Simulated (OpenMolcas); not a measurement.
**A workflow on CH3Al (SMILES C[Al])**

Wanted: the energy (singlet CH3Al, HF/ANO-R0), then a single-point energy (singlet CH3Al, CASSCF(6,6)/ANO-R2), then a single-point energy (singlet CH3Al, MC-PDFT[tOPBE](6,6)/ANO-R2), then the energy (singlet CH3Al, CASPT2(6,6)/ANO-R2), then the energy (doublet CH3Al+, MC-PDFT[ftrevPBE](5,6)/ANO-R2) of CH3Al. 

The results are computed with OpenMolcas 26.06.

## (1) The molecule

CH3Al: 5 atoms, total charge 0, spin state singlet. As SMILES, `C[Al]`. Geometry: relaxed at PBE0-D4/def2-TZVP.

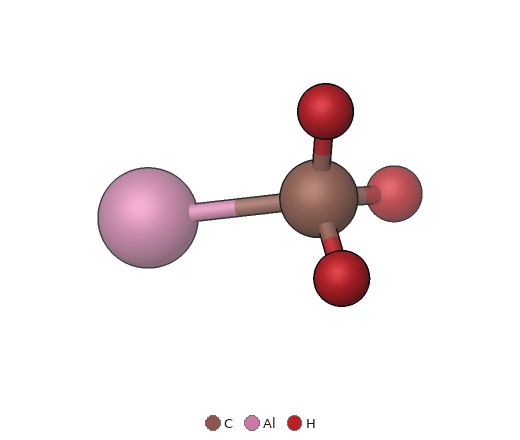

Viewed from a chosen angle; carbon brown, aluminium pink, hydrogen red.

## (2) A single-point energy at HF/ANO-R0 (sfX2C) (run 1)

File input.xyz:

```xyz
5

C     -0.131220    -0.057510     0.054000
Al     1.572690     0.689240    -0.647230
H     -0.230740    -1.127460    -0.171770
H     -0.205100     0.049890     1.144270
H     -1.005630     0.445840    -0.379270
```

File step1.input:

```
&GATEWAY
Coord
input.xyz
Basis
ANO-R0
Group
NoSym
&SEWARD
&SCF
PrOrbitals
1 1
&LOCALISATION
Occupied
Freeze
Pipek-Mezey
&LOCALISATION
FileOrb
$Project.LocOrb
Virtual
Pipek-Mezey
```

The run is started by

```bash
export MOLCAS_MEM=1860
pymolcas step1.input > step1.log
```

Standard output:

```text
--- Start Module: gateway ---
[...]
--- Stop Module: gateway /rc=_RC_ALL_IS_WELL_ ---
[...]
      Basis functions           17
[...]
       Convergence after   9 Iterations
[...]
::    Total SCF energy                               -281.7209286502
[...]
      Total spin, S                                     0.0000000000
[...]
      Total electronic charge=   22.000000
      Total            charge=   -0.000000
[...]
      Dipole Moment (debye):
      Origin of the operator (angstrom)=    0.9381    0.4111   -0.3861
                   X= -1.9139E-01               Y= -8.3891E-02               Z=  7.8758E-02           Total=  2.2331E-01
      Quadrupole Moment (debye*angstrom):
[...]
--- Start Module: localisation ---
[...]
--- Stop Module: localisation /rc=_RC_ALL_IS_WELL_ ---
--- Start Module: localisation ---
[...]
--- Stop Module: localisation /rc=_RC_ALL_IS_WELL_ ---
[...]
```

It took 1.3 s on 1 thread of Intel Xeon 6975P-C (Granite Rapids), shared host; peak memory 0.37 GiB.

## (3) A single-point energy at CASSCF(6,6)/ANO-R2 (sfX2C, RICD fitting) (run 2)

input.xyz is that of step 2.

File step2.input:

```
>>> EXPORT MOLCAS_PRINT=2

&GATEWAY
 Coord = input.xyz
 Basis = ANO-R0
 Group = NoSym

&SEWARD

&RASSCF
 FileOrb = $CurrDir/step1.LocOrb
 Alter = 2
 1 7 9
 1 14 17
 Spin = 1
 Nactel = 6 0 0
 Inactive = 8
 Ras2 = 6
 OrbListing = Nothing
>>> COPY $Project.RunFile RUNFIL1
>>> COPY $Project.RasOrb INPORB

&GATEWAY
 Coord = input.xyz
 Basis = ANO-R2
 Group = NoSym
 RICD

&SEWARD
>>> COPY $Project.RunFile RUNFIL2

&EXPBAS

&RASSCF
 FileOrb = $Project.ExpOrb
 Spin = 1
 Nactel = 6 0 0
 Inactive = 8
 Ras2 = 6
 OrbListing = Few
```

The run is started by

```bash
export MOLCAS_MEM=1860
pymolcas step2.input > step2.log
```

Standard output:

```text
--- Start Module: gateway ---
[...]
--- Stop Module: gateway /rc=_RC_ALL_IS_WELL_ ---
[...]
      Basis functions           17
[...]
      Number of active orbitals                  6
[...]
      Spin quantum number                      0.0
[...]
      Active orbitals                            6
[...]
      Number of CSFs                           175
[...]
      Number of root(s) required                 1
[...]
      Convergence after 18 iterations
[...]
      printout of CI-coefficients larger than  0.05 for root  1
      energy=    -281.751497
      conf/sym  111111     Coeff  Weight
             1  222000  -0.97192 0.94462
            11  220200   0.15048 0.02264
            13  220020   0.15179 0.02304
            46  022002   0.09209 0.00848
      Natural orbitals and occupation numbers for root  1
      sym 1:   1.981761   1.999197   1.907391   0.046232   0.046548   0.018871
      ************************************************************************************************************************
      *                                                    Final results                                                     *
[...]
::    RASSCF root number  1 Total energy:   -281.75149746
[...]
      Basis functions          117
[...]
--- Start Module: expbas ---
[...]
      Convergence after 17 iterations
[...]
      Natural orbitals and occupation numbers for root  1
      sym 1:   1.982380   1.999758   1.866225   0.067045   0.066792   0.017800
      ************************************************************************************************************************
      *                                                    Final results                                                     *
[...]
::    RASSCF root number  1 Total energy:   -282.02584650
[...]
      Total electronic charge=   22.000000
      Total            charge=   -0.000000
[...]
```

Wall time 11 s (1 thread of Intel Xeon 6975P-C (Granite Rapids), shared host); peak memory 0.37 GiB.

## (4) The energy at MC-PDFT[tOPBE](6,6)/ANO-R2 (sfX2C, RICD fitting, hybrid share 0.25) (run 3)

input.xyz is that of step 3.

File step3.inp:

```
>>> EXPORT MOLCAS_PRINT=2

&GATEWAY
 Coord=input.xyz
 Basis=ANO-R2
 Group=NoSym
 RICD

&SEWARD

&RASSCF
 FileOrb=$CurrDir/step2.RasOrb
 Spin=1
 Nactel=6 0 0
 Inactive=8
 Ras2=6
 OrbListing=Few

&MCPDFT
 KSDFT=T:OPBE
 Lambda=0.25
```

The run is started by

```bash
export MOLCAS_MEM=1860
pymolcas step3.inp > step3.log
```

Standard output:

```text
--- Start Module: gateway ---
[...]
--- Stop Module: gateway /rc=_RC_ALL_IS_WELL_ ---
[...]
      Basis functions          117
[...]
--- Start Module: rasscf ---
[...]
      Number of active orbitals                  6
[...]
      Spin quantum number                      0.0
[...]
      Active orbitals                            6
[...]
      Number of CSFs                           175
[...]
      Number of root(s) required                 1
[...]
      Convergence after  4 iterations
[...]
      printout of CI-coefficients larger than  0.05 for root  1
      energy=    -282.025846
      conf/sym  111111     Coeff  Weight
             1  222000  -0.96166 0.92478
            11  220200   0.18202 0.03313
            13  220020   0.18192 0.03309
            46  022002   0.09018 0.00813
      Natural orbitals and occupation numbers for root  1
      sym 1:   1.982380   1.999758   1.866227   0.067044   0.066791   0.017800
      ************************************************************************************************************************
      *                                                    Final results                                                     *
[...]
::    RASSCF root number  1 Total energy:   -282.02584650
[...]
      Total electronic charge=   22.000000
      Total            charge=   -0.000000
[...]
      Dipole Moment (debye):
      Origin of the operator (angstrom)=    0.9381    0.4111   -0.3861
                   X= -4.7644E-01               Y= -2.0166E-01               Z=  1.9793E-01           Total=  5.5393E-01
      Quadrupole Moment (debye*angstrom):
[...]
--- Stop Module: rasscf /rc=_RC_ALL_IS_WELL_ ---
[...]
--- Start Module: mcpdft ---
[...]
::    MCPDFT root number  1 Total energy:   -282.54422917
--- Stop Module: mcpdft /rc=_RC_ALL_IS_WELL_ ---
[...]
```

Wall time 6.6 s (1 thread of Intel Xeon 6975P-C (Granite Rapids), shared host); peak memory 0.084 GiB.

## (5) The energy at CASPT2(6,6)/ANO-R2 (sfX2C, RICD fitting, ipea shift 0.25 Eh, pt2 variant SS) (run 4)

input.xyz is that of step 4.

File step4.inp:

```
>>> EXPORT MOLCAS_PRINT=2

&GATEWAY
  Coord=input.xyz
  Basis=ANO-R2
  Group=NoSym
  RICD

&SEWARD

&RASSCF
  FileOrb=$CurrDir/step2.RasOrb
  Spin=1
  Nactel=6 0 0
  Inactive=8
  Ras2=6
  OrbListing=Few
  PRWF=0.2

&CASPT2
  IPEA=0.25
```

The run is started by

```bash
export MOLCAS_MEM=1860
pymolcas step4.inp > step4.log
```

Standard output:

```text
--- Start Module: gateway ---
[...]
--- Stop Module: gateway /rc=_RC_ALL_IS_WELL_ ---
[...]
      Basis functions          117
[...]
--- Start Module: rasscf ---
[...]
      Number of active orbitals                  6
[...]
      Spin quantum number                      0.0
[...]
      Active orbitals                            6
[...]
      Number of CSFs                           175
[...]
      Number of root(s) required                 1
[...]
      Convergence after  4 iterations
[...]
      printout of CI-coefficients larger than  0.20 for root  1
      energy=    -282.025846
      conf/sym  111111     Coeff  Weight
             1  222000  -0.96166 0.92478
      Natural orbitals and occupation numbers for root  1
      sym 1:   1.982380   1.999758   1.866227   0.067044   0.066791   0.017800
      ************************************************************************************************************************
      *                                                    Final results                                                     *
[...]
::    RASSCF root number  1 Total energy:   -282.02584650
[...]
      Total electronic charge=   22.000000
      Total            charge=   -0.000000
[...]
      Dipole Moment (debye):
      Origin of the operator (angstrom)=    0.9381    0.4111   -0.3861
                   X= -4.7644E-01               Y= -2.0166E-01               Z=  1.9793E-01           Total=  5.5393E-01
      Quadrupole Moment (debye*angstrom):
[...]
--- Stop Module: rasscf /rc=_RC_ALL_IS_WELL_ ---
[...]
--- Start Module: caspt2 ---
[...]
      E2 (Variational):          -0.3887348655
      Total energy:            -282.4145813621
[...]
      Reference weight:           0.92152
[...]
::    CASPT2 Root  1     Total energy:   -282.41458136
[...]
--- Stop Module: caspt2 /rc=_RC_ALL_IS_WELL_ ---
[...]
```

Wall time 7.8 s (1 thread of Intel Xeon 6975P-C (Granite Rapids), shared host); peak memory 0.15 GiB.

## (6) The doublet cation: the energy at MC-PDFT[ftrevPBE](5,6)/ANO-R2 (sfX2C, RICD fitting, hybrid share 0.25) (run 5)

File step5.input:

```
* CH3Al MC-PDFT
>>> EXPORT MOLCAS_PRINT=2
&GATEWAY
Coord
5
angstrom
C       -0.131220      -0.057510       0.054000
Al       1.572690       0.689240      -0.647230
H       -0.230740      -1.127460      -0.171770
H       -0.205100       0.049890       1.144270
H       -1.005630       0.445840      -0.379270
Basis=ANO-R2
Group=NoSym
RICD
&SEWARD
&RASSCF
FileOrb=$CurrDir/step2.RasOrb
Spin=2
Nactel=5 0 0
Inactive=8
Ras2=6
OrbListing=Few
&MCPDFT
KSDFT=FT:revPBE
Lambda=0.25
```

The run is started by

```bash
export MOLCAS_MEM=1860
pymolcas step5.input > step5.log
```

Standard output:

```text
--- Start Module: gateway ---
[...]
--- Stop Module: gateway /rc=_RC_ALL_IS_WELL_ ---
[...]
      Basis functions          117
[...]
--- Start Module: rasscf ---
[...]
      Number of active orbitals                  6
[...]
      Spin quantum number                      0.5
[...]
      Active orbitals                            6
[...]
      Number of CSFs                           210
[...]
      Number of root(s) required                 1
[...]
      Convergence after 22 iterations
[...]
      printout of CI-coefficients larger than  0.05 for root  1
      energy=    -281.768001
      conf/sym  111111     Coeff  Weight
             1  22u000   0.97863 0.95771
             7  2udu00   0.10116 0.01023
            22  2uud00   0.05930 0.00352
            34  2u0020  -0.07552 0.00570
            49  20u200   0.06357 0.00404
            52  20u020   0.06290 0.00396
[...]
      Natural orbitals and occupation numbers for root  1
      sym 1:   1.980664   1.955952   0.994812   0.029639   0.020062   0.018871
      ************************************************************************************************************************
      *                                                    Final results                                                     *
[...]
::    RASSCF root number  1 Total energy:   -281.76800128
[...]
      Total electronic charge=   21.000000
      Total            charge=    1.000000
[...]
      Dipole Moment (debye):
      Origin of the operator (angstrom)=    0.9381    0.4111   -0.3861
                   X=  1.4872E+00               Y=  6.8904E-01               Z= -6.0237E-01           Total=  1.7463E+00
      Center of Charge (angstrom)
[...]
--- Stop Module: rasscf /rc=_RC_ALL_IS_WELL_ ---
[...]
--- Start Module: mcpdft ---
[...]
::    MCPDFT root number  1 Total energy:   -282.32141756
--- Stop Module: mcpdft /rc=_RC_ALL_IS_WELL_ ---
[...]
```

Wall time 12 s (1 thread of Intel Xeon 6975P-C (Granite Rapids), shared host); peak memory 0.083 GiB.

## (7) Summary of results

| quantity | value |
| --- | --- |
| run 1, HF/ANO-R0: total energy | -281.72093 Eh |
| run 1, HF/ANO-R0: dipole moment | 0.22 D |
| run 1, HF/ANO-R0: HOMO energy | -7.88 eV |
| run 1, HF/ANO-R0: LUMO energy | 1.47 eV |
| run 1, HF/ANO-R0: HOMO–LUMO gap | 9.35 eV |
| run 2, CASSCF(6,6)/ANO-R2: total energy | -282.02585 Eh |
| run 2, CASSCF(6,6)/ANO-R2: dipole moment (CASSCF density) | 0.55 D |
| run 3, MC-PDFT[tOPBE](6,6)/ANO-R2: total energy | -282.54423 Eh |
| run 3, MC-PDFT[tOPBE](6,6)/ANO-R2: dipole moment (CASSCF density) | 0.55 D |
| run 4, CASPT2(6,6)/ANO-R2: total energy | -282.41458 Eh |
| run 4, CASPT2(6,6)/ANO-R2: dipole moment (CASSCF density) | 0.55 D |
| doublet cation: total energy | -282.32142 Eh |

Mulliken charges (run 1, HF/ANO-R0) run from -1.10 on C1 to +0.56 on Al2.
